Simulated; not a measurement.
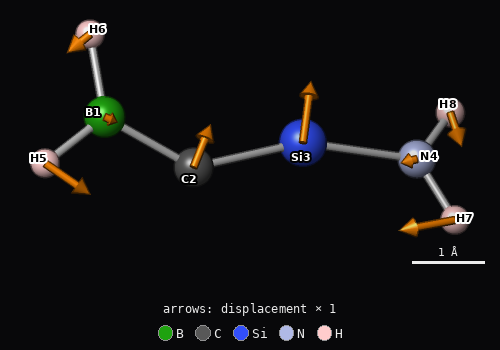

This is a relaxation of CH$_{4}$BNSi. The starting structure is drawn; orange arrows show the displacements, at their true length. The two geometries are superimposed by the best rigid fit.

The picture is a ball-and-stick view, seen from a free direction.

Computed with an electronic-structure code, RKS PBE0-D4/def2-TZVP.

Input
```yaml
crystal:
  periodic: [false, false, false]
  atoms:
    - {symbol: B, position_ang: [-0.664700, 2.174040, -0.387340]}
    - {symbol: C, position_ang: [-0.085480, 0.832450, -0.641510]}
    - {symbol: Si, position_ang: [0.204330, -0.643110, 0.175760]}
    - {symbol: N, position_ang: [0.642100, -2.262780, 0.440490]}
    - {symbol: H, position_ang: [-0.728580, 2.914340, -1.300740]}
    - {symbol: H, position_ang: [-1.050070, 2.537480, 0.666250]}
    - {symbol: H, position_ang: [0.862160, -2.904200, -0.308520]}
    - {symbol: H, position_ang: [0.820250, -2.648220, 1.355620]}
basis:
  gaussian: {orbitals: def2-TZVP}
hamiltonian: {xc: pbe0, dispersion: d4}
relax: {f_tol: 0.005, max_steps: 200}
```

Run as
```bash
dft run in.yaml --threads 2 --pin off --events-out ev --progress --plain --max-ram 4352MiB
```

What did the optimiser do to the structure, and how much energy did it gain?

After 13 accepted moves (14 points after the start) the energy has fallen by 17.9 kcal/mol. The largest force component goes from 1.5 to 0.0045 eV/Å. The line search rejected the trial step at point 7 of the run, counted from 0. The largest move after the best rigid fit is that of Si3, 0.95 Å. By element the largest moves are Si 0.95 Å, H 0.85 Å, C 0.69 Å, N 0.25 Å, B 0.21 Å. Some distances before and after: B1–C2 1.483 → 1.420 Å, C2–Si3 1.711 → 1.741 Å, B1–H5 1.177 → 1.204 Å, N4–H7 1.010 → 1.006 Å. Among the angles between lasting bonds that change: C2–Si3–N4 160.1° → 112.9°, B1–C2–Si3 139.8° → 158.1°, Si3–N4–H7 123.1° → 125.7°.

The PBE0-D4/def2-TZVP relaxation behind this (8 atoms in its input) took 38 s on 2 threads of Intel Xeon 6975P-C. The host was shared, so the time is rough. The program was a development build.
